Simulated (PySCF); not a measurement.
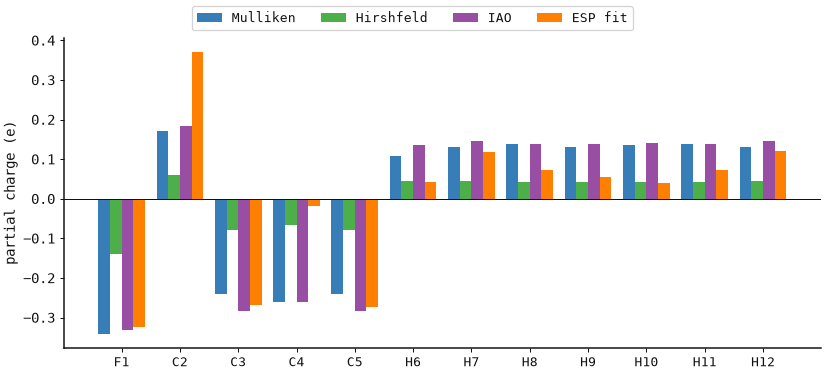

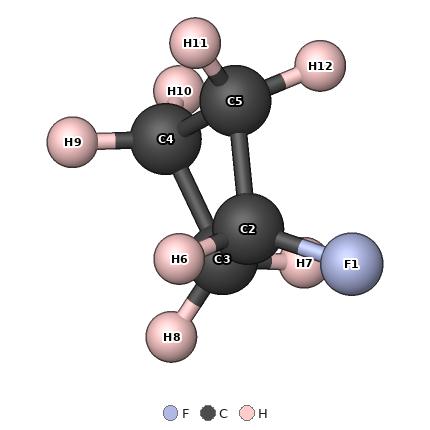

Atomic charges of C₄H₇F, SMILES FC1CCC1 by 4 schemes, PBE0/pcSseg-1 (IEF-PCM chloroform) in PySCF, at a PBE0-D3(BJ)/def2-SVP geometry (no frequency check).

> Which scheme gives the smallest charges overall?

Hirshfeld: mean absolute charge Hirshfeld 0.06, ESP fit 0.15, Mulliken 0.18, IAO 0.19 e.

> Which atom is the most negative in each scheme?

Mulliken: F1 (−0.34 e); Hirshfeld: F1 (−0.14 e); IAO: F1 (−0.33 e); ESP fit: F1 (−0.32 e).

Known limits of this run: one conformer of a flexible molecule.

Time and hardware: the PBE0/pcSseg-1 NMR shielding run behind this (12 atoms in its input) took 4.3 s of wall time on one thread of AMD EPYC 9R45, with a peak memory of 0.64 GiB. The host was shared, so the time is rough.
